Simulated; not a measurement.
# Monolayer of MoTe2, 3 atoms, biaxial strain -4.0 %, part 2 of 2

PAW. The steps go on from the part before.

**3. HSE06 on the final geometry**

Contents of in.yaml:

```yaml
crystal:
  lattice:
    - [3.351282, 0.000000, 0.000000]
    - [-1.675641, 2.902296, 0.000000]
    - [0.000000, 0.000000, 18.000000]
  atoms:
    - { symbol: Mo, position: [0.333333, 0.666667, 0.500000] }
    - { symbol: Te, position: [0.666667, 0.333333, 0.603352] }
    - { symbol: Te, position: [0.666667, 0.333333, 0.396648] }
kpoints:
  mp_grid: { grid: [6, 6, 1] }
hamiltonian:
  xc: hse06
scf:
  occupations: { method: fermi_dirac, width: 0.01 }
output:
  forces: true
  eigenvalues: true
  populations: true
  eigenstates: { kpoints: [[0, 0, 0]], e_range: [-4.0, 4.0], localisation: true }
  write_density: true
  write_potential: true
  elf: true
  volumetric_format: npy
```

Launch:

```console
$ dft run in.yaml --threads 2 --pin off --max-ram 30400MiB --runs-dir r --events-out ev --progress --plain --backend cuda --devices 0, --max-vram 18GiB
```

What it wrote, cut to the lines that bear on the results:

```text
Pseudopotentials: kind: paw
Functional definition: HSE06
[...]
Crystal: 3 atoms, lattice volume = 175.075 Å³
Basis set: ecut = 420 eV, 3493 PW (Γ), exchange–correlation on 48×48×250 points (8 copies of the dense FFT grid, shifted against one another)
Bands: 28, of which v1, the nominal top of the filled ones, is band 23 counted from 1 (22 counted from 0)
Symmetry: 12 space group operations
Space group: P-6m2 (ITA 187), of the structure as read, at distance tolerance 5.6e-5 Å
k-points: 7 of 36 (time reversal used)
[...]
SCF iter   1: F=—  HF=-18916.455595 eV  |F-HF|=—  |Δ(HF+E_count)|=         —  Δρ=4.01e-3  dr2=2.15e-2  ethr=1.77e-3  ⟨swp⟩=11.4  Hψ=817  notcnv=0
[...]
SCF 1 stopped early in 5 iterations: F = -18916.459219 eV  dr2 = 3.17e-5
[...]
Frozen-core exchange: fock
[...]
SCF 2 stopped early in 7 iterations: F = -18927.386356 eV  dr2 = 1.21e-6
[...]
NSCF: frozen V_eff on 1 k-points
hybrid SCF converged: 2 outer / 13 inner (+5 warm-up), last move |dexx| = 7.79e-7 eV, tail = 1.74e-8 eV
Stability not checked: this state was not tested for a lower state beside it, because the functional holds exact exchange (a hybrid, or Hartree-Fock), whose exchange loop this test does not read (fock_operator; see scf.lower_state_search)
Free energy (F): -18927.386467 eV
[...]
E sigma→0 (E₀):  -18927.386467 eV
Fermi energy:    3.134948 eV
[...]
--- Forces (eV/Å), atoms counted from 1 ---
  atom   1  Mo     0.00000000     0.00000000     0.00000000
  atom   2  Te    -0.00000000    -0.00000000    -0.17921995
  atom   3  Te    -0.00000000    -0.00000000     0.17921995
[...]
--- Band table (eV; the first three rows and the last of 7) ---
[...]
--- Löwdin populations: 3 sites ---
  site symbol       q [e]
     0     Mo     14.0805
     1     Te     15.8450
     2     Te     15.8450
  spilling = 0.004989 (of n_electrons = 46.000000)
```

It took 20 s on 1 × data-centre GPU with 2 threads, shared host; peak host memory 1.6 GiB.

At a 6×6×1 mesh the filled levels end at 2.421 eV and the empty ones begin at 3.856 eV, a spacing of 1.43 eV.

On these atoms HSE06 leaves forces up to 0.18 eV/Å (on Te2), as they were relaxed at another level of theory (and may have been on other k points).

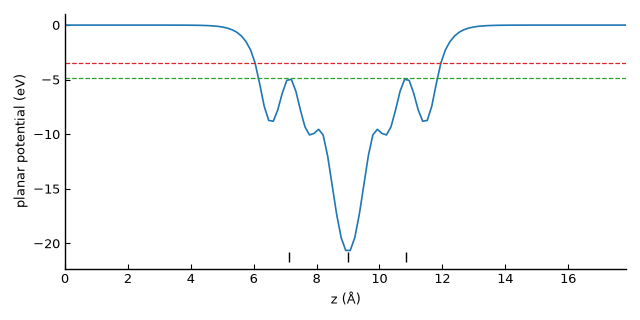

Planar mean of the electrostatic potential energy along c, from the vacuum level; ticks mark the atoms, dashed lines the top filled and lowest empty levels.

The top filled level lies 4.88 eV and the lowest empty level 3.44 eV below the vacuum level.

**4. Single point with r²SCAN**

Edit in.yaml of step 3 so:

```diff
@@ -12,3 +12,3 @@
 hamiltonian:
-  xc: hse06
+  xc: r2scan
 scf:
@@ -20,5 +20 @@
   eigenstates: { kpoints: [[0, 0, 0]], e_range: [-4.0, 4.0], localisation: true }
-  write_density: true
-  write_potential: true
-  elf: true
-  volumetric_format: npy
```

Launch:

```console
$ dft run in.yaml --threads 2 --pin off --max-ram 30400MiB --runs-dir r --events-out ev --progress --plain --backend cuda --devices 0, --max-vram 18GiB
```

What it wrote, cut to the lines that bear on the results:

```text
[... 1 set-up line as earlier in the session ...]
Functional definition: r2SCAN
[...]
Crystal: 3 atoms, lattice volume = 175.075 Å³
Basis set: ecut = 500 eV, 4409 PW (Γ), exchange–correlation on 100×100×540 points (64 copies of the dense FFT grid, shifted against one another)
Bands: 28, of which v1, the nominal top of the filled ones, is band 23 counted from 1 (22 counted from 0)
[... 2 set-up lines as earlier in the session ...]
k-points: 7 of 36 (time reversal used)
[...]
SCF iter   1: F=—  HF=-18957.751305 eV  |F-HF|=—  |Δ(HF+E_count)|=         —  Δρ=5.56e-3  dr2=5.41e-2  dr2_τ=1.83e-2  ethr=1.77e-3  ⟨swp⟩=10.6  Hψ=1044  notcnv=0
[...]
SCF iter   8: F=-18957.796930 eV  HF=-18957.796930 eV  |F-HF|=1.13e-8  |Δ(HF+E_count)|=   1.86e-7  Δρ=2.10e-6  dr2=8.77e-9  dr2_τ=3.95e-10  ethr=2.17e-10  ⟨swp⟩=7.0  Hψ=777  notcnv=0
[...]
NSCF: frozen V_eff on 1 k-points
SCF converged after 8 iterations
Free energy (F): -18957.796930 eV
[...]
E sigma→0 (E₀):  -18957.796930 eV
Fermi energy:    3.162087 eV
[...]
--- Forces (eV/Å), atoms counted from 1 ---
  atom   1  Mo    -0.00000000     0.00000000     0.00000000
  atom   2  Te     0.00000000    -0.00000000     0.15160350
  atom   3  Te     0.00000000    -0.00000000    -0.15160350
[...]
--- Band table (eV; the first three rows and the last of 7) ---
[...]
--- Löwdin populations: 3 sites ---
  site symbol       q [e]
     0     Mo     14.0888
     1     Te     15.8483
     2     Te     15.8483
  spilling = 0.004665 (of n_electrons = 46.000000)
```

Run time: 6.5 s. Hardware: 1 × data-centre GPU with 2 threads, shared host; peak host memory 1.4 GiB.

Spacing of the frontier levels at a 6×6×1 mesh: 1.14 eV (2.594 to 3.737 eV).

On these atoms r²SCAN leaves forces up to 0.15 eV/Å (on Te2), as they were relaxed at another level of theory (and may have been on other k points).

The top filled level lies 4.72 eV and the lowest empty level 3.58 eV below the vacuum level.

**5. What came out**

What follows sums up all 2 parts.

```
             level         time  k points  top filled to lowest empty (eV)  top filled below vacuum (eV)  energy (eV/atom)
PBEsol, relaxation  8.8 s (GPU)     9×9×1                             1.02                          4.62        -6233.7162
             HSE06   20 s (GPU)     6×6×1                             1.43                          4.88        -6309.1288
            r²SCAN  6.5 s (GPU)     6×6×1                             1.14                          4.72        -6319.2656
```

| quantity | value |
| --- | --- |
| relaxation | 3 recorded steps, 0.05 eV gained |
| largest shift | 0.06 Å (Te2 and others alike) |

Relaxation gains 0.05 eV, with shifts up to 0.06 Å (Te2 and others alike). At the same k points, r²SCAN gives a spacing 0.29 eV smaller than the 1.43 eV of HSE06. The relaxation ran on other k points, so part of any difference from the later rows can come from the mesh. The price of HSE06 is about 3 times the time of r²SCAN here. No spin–orbit coupling is included; with elements this heavy it would shift the edges.
